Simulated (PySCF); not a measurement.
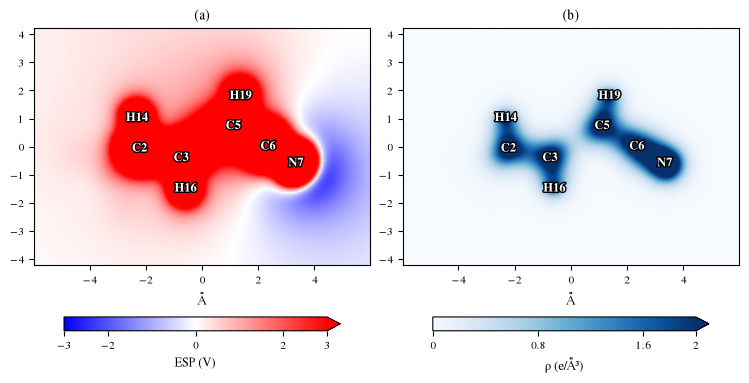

The picture shows: C$_{7}$H$_{12}$FNSi. (a) electrostatic potential; (b) electron density on the plane of atoms C3, C2 and H14.

Geometry: GFN2-xTB.

The calculation used PBE0/pcSseg-1, SCF density, gas phase, non-relativistic (PySCF).

Input file:

```
{"job": {"kind": "nmr", "xc": "PBE0", "basis": "pcSseg-1"}, "charge": 0, "multiplicity": 1}
C      2.867949    -0.470808    -0.201457
C      1.668584     0.407825    -0.538139
C      0.395891    -0.106177     0.114934
C     -0.200233    -1.405236    -0.451718
C     -1.574422    -0.713705    -0.585301
C     -2.524905    -1.157853     0.389970
N     -3.269216    -1.516123     1.182358
C     -0.907984     0.645803    -0.248158
Si    -1.705982     1.748156     1.075279
F     -0.838641     3.110234     1.060032
H      2.692172    -1.494769    -0.523748
H      3.762657    -0.102711    -0.697349
H      3.046203    -0.476092     0.871360
H      1.533815     0.440375    -1.622629
H      1.851812     1.428483    -0.194132
H      0.547161    -0.171856     1.195120
H     -0.178206    -2.270167     0.209192
H      0.217807    -1.682886    -1.417949
H     -2.037289    -0.774437    -1.573925
H     -0.763624     1.217399    -1.169071
H     -3.054342     2.147715     0.708609
H     -1.539616     1.216219     2.415872
```

Launched as:

```sh
OMP_NUM_THREADS=1 python probes_run.py task.json out
```

What does the map show?

Answer.
- The plane passes through C, N and H nuclei.
- C–N (1.14 Å): ρ at the midpoint is about 3.6 e/Å³.
- C–C (1.43 Å): ρ is about 1.9 e/Å³ halfway.
- C–H (1.09 Å): ρ at the midpoint is about 2 e/Å³.
- C–C (1.52 Å): ρ is about 1.7 e/Å³ halfway.
- Outside the dense part of the molecule the potential is most negative (−2.2 V) near N7.

Cost: the PBE0/pcSseg-1 NMR shielding run behind this (22 atoms in its input) took 56 s of wall time on one thread of Arm Neoverse V2, with a peak memory of 1.1 GiB. The host was shared with other jobs, which can slow a run.
